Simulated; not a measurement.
# NaF: structure types compared, part 3 of 3

Aim: relax 2 candidate structures of NaF by the same steps and rank them by energy.

DFT PBE, scalar-relativistic, plane waves, PAW. The steps go on from the part before.

**8. Changed: mp_grid.grid [5, 5, 5], dispersion d3bjatm, scf.algorithm density_mixing**

File input.yaml:

```yaml
crystal:
  lattice:
    - [0.0, 2.3503875886, 2.3503875886]
    - [2.3503875886, 0.0, 2.3503875886]
    - [2.3503875886, 2.3503875886, 0.0]
  atoms:
    - { symbol: Na, position: [0.0, 0.0, 0.0] }
    - { symbol: F, position: [0.5, 0.5, 0.5] }
basis:
  ecutwfc: 420
kpoints:
  mp_grid: { grid: [5, 5, 5] }
hamiltonian:
  xc: pbe
  dispersion: d3bjatm
scf:
  occupations: { method: gaussian, width: 0.02 }
  algorithm: density_mixing
output:
  forces: true
  eigenvalues: true
  stress: true
```

The run is started by

```bash
$ dft run input.yaml --threads 1 --pin off --max-ram 2560MiB --backend cpu --events-out ev --progress --plain --runs-dir out
```

The program printed:

```text
Warning: RAYON_NUM_THREADS=1 ignored (pool sized by the plan → 1); use --threads N
Engine: dft, aarch64-unknown-linux-gnu
Pseudopotentials: kind: paw
Pseudopotential: Na, paw, valence charge 9, recommended cutoff 420 eV (normal), Na.paw
Pseudopotential: F, paw, valence charge 7, recommended cutoff 420 eV (normal), F.paw
Functional definition: PBE
  parameter kappa = 0.804
  parameter beta = 0.06672455060314922
  exchange = pbe_x(kappa = kappa, mu = beta*pi^2/3)
  correlation = pbe_c(beta = beta)
Crystal: 2 atoms, lattice volume = 25.969 Å³
Basis set: ecut = 420 eV, 531 PW (Γ), exchange–correlation on 48×48×48 points (8 copies of the dense FFT grid, shifted against one another)
Bands: 12, of which v1, the nominal top of the filled ones, is band 8 counted from 1 (7 counted from 0)
Symmetry: 48 space group operations
Space group: Fm-3m (ITA 225), of the structure as read, at distance tolerance 3.0e-5 Å
k-points: 10 of 125
Non-local potential: Na, projectors of the file, l = 0: 3, l = 1: 2, l = 2: 1
Non-local potential: F, projectors of the file, l = 0: 2, l = 1: 2, l = 2: 1
PAW form: soft (Blöchl's): semilocal exchange-correlation on the pseudo side does not see the compensation charge
PAW one-centre angular grid: Na, 110 points (default); XC on 64 Gauss nodes
PAW one-centre angular grid: F, 110 points (default); XC on 64 Gauss nodes
Initial density: superposition of atomic densities (neutral atoms: chi_scale 0, normalization atom), corrected by the library's trained network
Initial wavefunctions: pseudopotential atomic-orbital guess
Functional: x = pbe(κ = 0.804, μ = 0.2195149727645171), c = pbe(β = 0.06672455060314922)
SCF iter   1: F=—  HF=-2297.739770 eV  |F-HF|=—  |Δ(HF+E_count)|=         —  Δρ=7.34e-4  dr2=9.99e-5  ethr=1.77e-3  ⟨swp⟩=5.8  Hψ=676  notcnv=0
preconditioner: auto → none  [insulator: Δε(μ)=6.085 eV  Ē_g=26.098 eV  σ=0.020 eV  W_gap=1.00  n_scr=8 (ndim 8)  ℏωp=27.3 eV  f_vac=0.117  D(μ)=0.00/eV (n_scr^D=0)  ε∞_Penn≈2.1]
SCF iter   2: F=—  HF=-2297.739376 eV  |F-HF|=—  |Δ(HF+E_count)|=   3.94e-4  Δρ=1.04e-3  dr2=1.61e-4  ethr=6.24e-7  ⟨swp⟩=2.2  Hψ=299  notcnv=0
SCF iter   3: F=—  HF=-2297.739346 eV  |F-HF|=—  |Δ(HF+E_count)|=   3.04e-5  Δρ=3.31e-4  dr2=1.43e-5  ethr=6.24e-7  ⟨swp⟩=2.0  Hψ=147  notcnv=0
SCF iter   4: F=—  HF=-2297.739362 eV  |F-HF|=—  |Δ(HF+E_count)|=   1.60e-5  Δρ=6.26e-5  dr2=6.96e-7  ethr=8.95e-8  ⟨swp⟩=2.0  Hψ=150  notcnv=0
SCF iter   5: F=—  HF=-2297.739362 eV  |F-HF|=—  |Δ(HF+E_count)|=   6.74e-7  Δρ=4.95e-5  dr2=4.71e-7  ethr=4.35e-9  ⟨swp⟩=1.9  Hψ=163  notcnv=0
SCF iter   6: F=—  HF=-2297.739362 eV  |F-HF|=—  |Δ(HF+E_count)|=   9.39e-8  Δρ=2.64e-5  dr2=1.35e-7  ethr=2.94e-9  ⟨swp⟩=1.0  Hψ=120  notcnv=0
SCF iter   7: F=-2297.739362 eV  HF=-2297.739362 eV  |F-HF|=2.59e-11  |Δ(HF+E_count)|=   3.85e-8  Δρ=8.13e-7  dr2=7.23e-11  ethr=6.25e-10  ⟨swp⟩=3.9  Hψ=344  notcnv=0
SCF 1 converged in 7 iterations: F = -2297.739362 eV  dr2 = 7.23e-11
SCF converged after 7 iterations
Free energy (F): -2297.739362 eV
Harris-Foulkes:  -2297.739362 eV  (|F-HF|=2.59e-11)
Internal energy: -2297.739362 eV  (E = F + TS)
E sigma→0 (E₀):  -2297.739362 eV
Fermi energy:    3.754028 eV
--- Per-component energies (eV) ---
  E_band       = -239.113031
  E_kinetic    = 328.798949
  E_local      = -1719.084688  (includes V_loc(G=0)·N_el)
  E_nonlocal   = 188.588366
  E_hartree    = 611.129934
  E_xc         = -120.079544
  E_vxc        = -154.014852  (∫ρ·V_xc dr)
  E_paw        = -463.587074  (= ΣΔE_a)
  E_vpaw       = -105.662988  (= ΣTr[D̂ρ^β])
  E_aug_tail   = 0.002104  (compensation charges beyond the density's cutoff)
  E_ewald      = -1123.199129
  E_disp       = -0.308282  (pairwise vdW)
  E_smearing   = -0.000000  (= −TS)
  E_closure    = -0.000000  (closes the sum)
  Σ components = -2297.739362   (vs F -2297.739362, Δ=0.00e0)
--- Forces (eV/Å), atoms counted from 1 ---
  atom   1  Na    -0.00000000     0.00000000    -0.00000000
  atom   2  F      0.00000000    -0.00000000    -0.00000000
  max |Σ_I F_I| component: 3.94e-29 eV/Å
--- Stress (GPa, compression-positive) ---
       -1.804770      -0.000000       0.000000
       -0.000000      -1.804770       0.000000
        0.000000      -0.000000      -1.804770
  P = ⅓ Tr σ = -1.8048 GPa (-18.048 kbar)
--- Band table (eV; the first three rows and the last of 10) ---
  k-point 0: bands = ["-46.4944", "-18.3833", "-18.3644", "-18.3644", "-18.3644", "0.7097", "0.7097", "0.7097", "6.7983", "19.3895", "19.3895", "19.3895"]
  k-point 1: bands = ["-46.4907", "-18.7910", "-18.3682", "-18.3682", "-17.9170", "0.1000", "0.6285", "0.6285", "8.0403", "16.3792", "19.8867", "19.8867"]
  k-point 2: bands = ["-46.4848", "-19.0313", "-18.3742", "-18.3742", "-17.6112", "-0.6666", "0.5005", "0.5005", "10.4647", "13.5791", "20.3505", "20.3505"]
  k-point 9: bands = ["-46.4812", "-18.7839", "-18.4301", "-18.4174", "-17.8031", "-0.3284", "0.0632", "0.2961", "12.4558", "13.8589", "16.2262", "18.0255"]
```

Run time: 0.6 s. Hardware: 1 thread of Arm Neoverse V2, shared host; peak memory 0.24 GiB.

```csv
run,ending,energy change,pressure (GPa),gap (eV),force (eV/Å),cycles,time
step 7,converged,0,0.0,6.09,0.00,-,1.4 s
variant,converged,-154.0 meV/atom (offset of the dispersion model),-1.8,6.09,0.00,7,0.6 s
```

Changing the k-point mesh, dispersion term and solver moves the energy by -154.0 meV/atom, and the pressure goes from 0.0 to -1.8 GPa.

**9. What came out**

The summary covers parts 1 to 3. Changes of volume or cell count from the first structure of part 1.

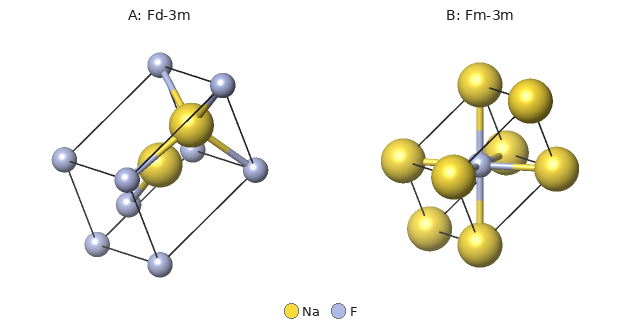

The relaxed structures, one cell each, at one scale.

Formation energies count from the elements, computed with the same settings in runs not shown here.

Rows marked E are candidates relaxed earlier by the same steps.

```
candidate                                     start  space group at the end  atoms  volume (Å³/atom)  energy above the lowest (meV/atom)  gap on the mesh (eV)  formation energy (eV/atom)
        B              tenorite type (C2/c, No. 15)                   Fm-3m      2             12.98                                 0.0                  6.09                      -2.711
       E2          FeSi (B20) type (P2_13, No. 198)                   Fm-3m      8             12.98                                 0.1                  6.09                      -2.711
       E1  nickel arsenide type (P6_3/mmc, No. 194)                P6_3/mmc      4             13.05                                44.0                  5.99                      -2.667
        A          NaTl (B32) type (Fd-3m, No. 227)                   Fd-3m      4             12.56                               751.2                  3.46                      -1.960
```

**Reading.** B and E2 end within 0.1 meV/atom of each other in the same space group, most likely the same structure. Other structures, not tried here, may lie lower. Candidate B ended in another space group than at the start: C2/c to Fm-3m. With -2.71 eV/atom the lowest lies under the elements, which doesn't yet make it stable against other compounds of them.

These are semilocal Kohn-Sham gaps, which aren't the measured quantity. Such gaps usually fall short of the measured ones.
